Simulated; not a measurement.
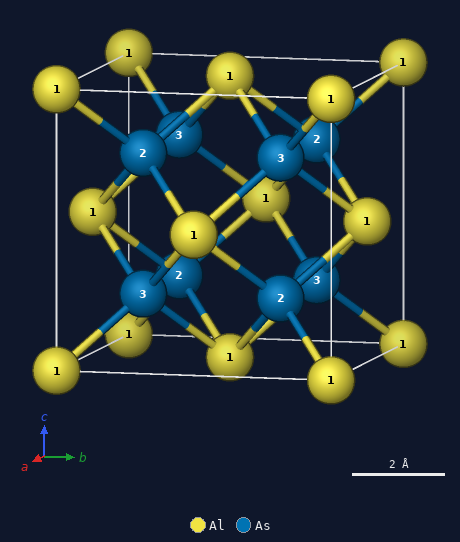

*The input geometry (ball-and-stick view of the cell 4 times as large as that of the calculation, set on its symmetry axes, seen slightly off an axis; atoms are numbered from 1 in the order of the input).*

# Single-point calculation of AlAs2

System: AlAs2 (Fm-3m, 3 atoms in the cell).
Method: DFT, r2SCAN, plane waves, norm-conserving potentials, no spin polarisation.

The structure was made by swapping elements on the sites of another compound; it need not be a known phase. Figures and captions count atoms from 1; the log counts them from 0 in places.

The input:
```yaml
crystal:
  lattice:
    - [0.0, 3.120119051, 3.120119051]
    - [3.120119051, 0.0, 3.120119051]
    - [3.120119051, 3.120119051, 0.0]
  atoms:
    - { symbol: Al, position: [0.0, 0.0, 0.0] }
    - { symbol: As, position: [0.25, 0.25, 0.25] }
    - { symbol: As, position: [0.75, 0.75, 0.75] }
basis:
  ecutwfc: 500
kpoints:
  mp_grid: { grid: [21, 21, 21] }
hamiltonian:
  xc: r2scan
  pseudopotentials: { kind: nc }
scf:
  occupations: { method: gaussian, width: 0.1 }
  mixing: { preconditioner: kerker }
output:
  forces: true
  eigenvalues: true
  stress: true
```

Hardware: 1 thread of Intel Xeon @ 2.50GHz (Skylake/Cascade Lake), 192 GiB of memory available, shared host.

Launched with:
```bash
dft run input.yaml --threads 1 --pin off --max-ram 2560MiB --backend cpu --events-out ev --progress --plain --runs-dir out
```

What the program printed:
```
Warning: basis.ecutwfc = 500 eV is below the records' recommended 1230 eV, and the density's cutoff is lower with it unless basis.ecutrho_ratio is high enough to keep the records' density cutoff: compare with a run at a higher cutoff
Engine: dft, x86_64-unknown-linux-gnu
Pseudopotentials: kind: nc
Pseudopotential: Al, nc, valence charge 3, recommended cutoff 310 eV (normal), Al.nc.paw
Pseudopotential: As, nc, valence charge 15, recommended cutoff 1230 eV (normal), As.nc.paw
Functional definition: r2SCAN
  parameter k0 = 0.174
  parameter k1 = 0.065
  parameter a1 = 4.9479
  exchange = r2scan_x(k0 = k0, k1 = k1, a1 = a1)
  correlation = r2scan_c
Crystal: 3 atoms, lattice volume = 60.750 Å³
Basis set: ecut = 500 eV, 1471 PW (Γ), exchange–correlation on 144×144×144 points (64 copies of the dense FFT grid, shifted against one another)
Bands: 21, of which v1, the nominal top of the filled ones, is band 17 counted from 1 (16 counted from 0)
Symmetry: 48 space group operations
Space group: Fm-3m (ITA 225), of the structure as read, at distance tolerance 3.9e-5 Å
k-points: 286 of 9261
Non-local potential: Al, projectors of the file, l = 0: 2, l = 1: 2, l = 2: 2, l = 3: 1
Non-local potential: As, projectors of the file, l = 0: 2, l = 1: 2, l = 2: 2, l = 3: 1
Initial density: superposition of atomic densities (chi_scale 0.1, normalization cell, long waves kept (reshape's long-wave potential 0.00 eV rms))
Initial wavefunctions: pseudopotential atomic-orbital guess
Functional: x = r2scan, c = r2scan; τ floored in thin density (d = 2e-4 eV/Å³)
SCF iter   1: F=—  HF=-5237.680640 eV  |F-HF|=—  |Δ(HF+E_count)|=         —  Δρ=7.01e-1  dr2=6.67e1  dr2_τ=1.87e3  ethr=3.10e-3  ⟨swp⟩=4.6  Hψ=29242  notcnv=0
SCF iter   2: F=—  HF=-5210.301583 eV  |F-HF|=—  |Δ(HF+E_count)|=    2.74e1  Δρ=3.52e-1  dr2=1.62e1  dr2_τ=3.06e1  ethr=3.10e-3  ⟨swp⟩=3.0  Hψ=15195  notcnv=0  defer=108
SCF iter   3: F=—  HF=-5204.241582 eV  |F-HF|=—  |Δ(HF+E_count)|=    6.06e0  Δρ=1.80e-2  dr2=6.77e-2  dr2_τ=1.19e0  ethr=3.10e-3  ⟨swp⟩=3.0  Hψ=12603  notcnv=0  defer=109
SCF iter   4: F=—  HF=-5204.224641 eV  |F-HF|=—  |Δ(HF+E_count)|=   1.69e-2  Δρ=4.34e-3  dr2=1.02e-2  dr2_τ=9.22e-2  ethr=2.05e-4  ⟨swp⟩=2.0  Hψ=11585  notcnv=0  defer=123
SCF iter   5: F=—  HF=-5204.223767 eV  |F-HF|=—  |Δ(HF+E_count)|=   8.73e-4  Δρ=1.04e-3  dr2=1.08e-3  dr2_τ=7.50e-3  ethr=3.10e-5  ⟨swp⟩=2.1  Hψ=7094  notcnv=0  defer=123
SCF iter   6: F=—  HF=-5204.223600 eV  |F-HF|=—  |Δ(HF+E_count)|=   1.67e-4  Δρ=3.52e-4  dr2=1.04e-4  dr2_τ=1.16e-4  ethr=3.28e-6  ⟨swp⟩=2.0  Hψ=7051  notcnv=0  defer=123
SCF iter   7: F=—  HF=-5204.223593 eV  |F-HF|=—  |Δ(HF+E_count)|=   6.99e-6  Δρ=6.27e-5  dr2=3.06e-6  dr2_τ=3.63e-6  ethr=3.14e-7  ⟨swp⟩=2.0  Hψ=7494  notcnv=0  defer=123
SCF iter   8: F=—  HF=-5204.223598 eV  |F-HF|=—  |Δ(HF+E_count)|=   5.04e-6  Δρ=1.33e-5  dr2=8.82e-8  dr2_τ=1.68e-7  ethr=3.03e-10  ⟨swp⟩=6.5  Hψ=31203  notcnv=0
SCF iter   9: F=-5204.223598 eV  HF=-5204.223598 eV  |F-HF|=4.59e-10  |Δ(HF+E_count)|=   1.20e-8  Δρ=1.40e-6  dr2=1.11e-9  dr2_τ=6.12e-10  ethr=2.67e-10  ⟨swp⟩=4.2  Hψ=19206  notcnv=0
SCF 1 converged in 9 iterations: F = -5204.223598 eV  dr2 = 1.11e-9
```

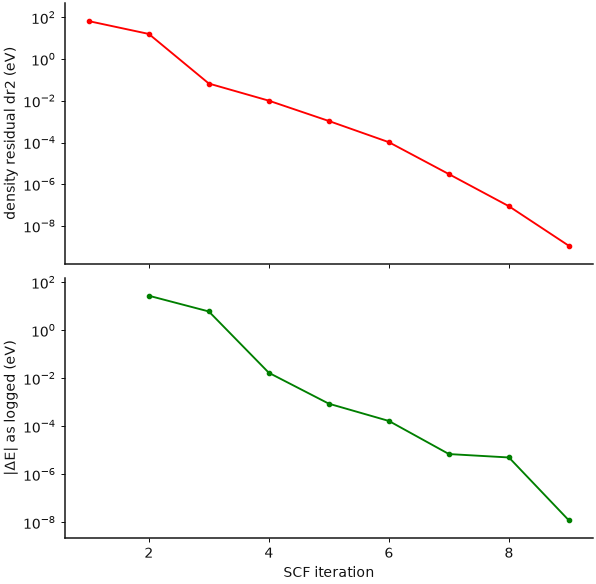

*Convergence of the self-consistent field: density residual dr2 and size of the energy change against the SCF iteration.*

The residual falls at every step.

```
SCF converged after 9 iterations
Free energy (F): -5204.223598 eV
Harris-Foulkes:  -5204.223598 eV  (|F-HF|=4.59e-10)
Internal energy: -5204.217857 eV  (E = F + TS)
E sigma→0 (E₀):  -5204.220727 eV
Entropy (-TS):   -0.005741 eV (-1.914 meV/atom)
Fermi energy:    9.671803 eV
--- Per-component energies (eV) ---
  E_band       = -472.278854
  E_kinetic    = 3616.556748
  E_local      = -4083.786849  (includes V_loc(G=0)·N_el)
  E_nonlocal   = -2366.933272
  E_hartree    = 1600.053181
  E_xc         = -809.713802
  E_vxc        = -917.844646  (∫ρ·V_xc dr)
  E_vtau       = 79.624700  (kinetic-family band-sum trace: ∫τ·v_τ [+ j·A + Jᵃ·Aᵃ] dr)
  E_ewald      = -3160.393862
  E_smearing   = -0.005741  (= −TS)
  E_closure    = -0.000000  (closes the sum)
  Σ components = -5204.223598   (vs F -5204.223598, Δ=0.00e0)
--- Forces (eV/Å), atoms counted from 1 ---
  atom   1  Al    -0.00000000     0.00000000    -0.00000000
  atom   2  As    -0.00000000    -0.00000000     0.00000000
  atom   3  As     0.00000000    -0.00000000     0.00000000
  max |Σ_I F_I| component: 6.94e-18 eV/Å
--- Stress (GPa, compression-positive) ---
       -8.033758      -0.000000       0.000000
       -0.000000      -8.033758       0.000000
        0.000000       0.000000      -8.033758
  P = ⅓ Tr σ = -8.0338 GPa (-80.338 kbar)
--- Band table (eV; the first three rows and the last of 286) ---
  k-point 0: bands = ["-25.9133", "-25.9133", "-24.8384", "-24.8384", "-24.8384", "-23.9428", "-23.9428", "-23.9428", "-23.2604", "-23.2604", "-5.0177", "0.0835", "6.6453", "6.6453", "6.6453", "9.3597", "9.3597", "9.3597", "10.6590", "13.3129", "13.3129"]
  k-point 1: bands = ["-25.8382", "-25.8382", "-24.7884", "-24.6785", "-24.6785", "-24.6775", "-24.1947", "-24.1947", "-23.4111", "-23.4111", "-4.9964", "0.0445", "6.6176", "6.6426", "6.6426", "9.1261", "9.3288", "9.3288", "10.9695", "13.2797", "13.3158"]
  k-point 2: bands = ["-26.0837", "-26.0837", "-25.8605", "-25.8605", "-25.3122", "-25.2250", "-24.9833", "-24.9833", "-24.5509", "-24.5509", "-4.9327", "-0.0708", "6.5297", "6.6351", "6.6351", "8.7382", "9.2337", "9.2337", "11.5934", "13.2765", "13.3263"]
  k-point 285: bands = ["-26.5306", "-26.5153", "-26.4674", "-26.3472", "-26.1539", "-26.0513", "-26.0294", "-26.0164", "-25.7692", "-25.6773", "-2.5349", "-2.3942", "2.3989", "4.0176", "7.2139", "7.6327", "11.7860", "12.1821", "12.3775", "13.8456", "17.3059"]
```

Key numbers:

- outcome: converged
- space group (tolerance 0.01 Å): Fm-3m (225)
- electrons treated: 33
- free energy: −5204.2236 eV
- Fermi energy: 9.672 eV
- gap on the k-point mesh: none (metallic)
- pressure: −8.03 GPa
- largest force (length of the vector): under 0.001 eV/Å
- wall time: 67 s
- peak memory: 0.75 GiB

Notes:

Settings chosen away from the usual ones: scf.mixing.preconditioner set to kerker; kpoints.mp_grid.grid set to [21, 21, 21] (from [14, 14, 14]); hamiltonian.pseudopotentials set to {"kind": "nc"}. These settings are looser than, or depart from, a standard set-up, so the numbers are not reference values for this system. Warnings of the run: the cutoff is below the recommended one.
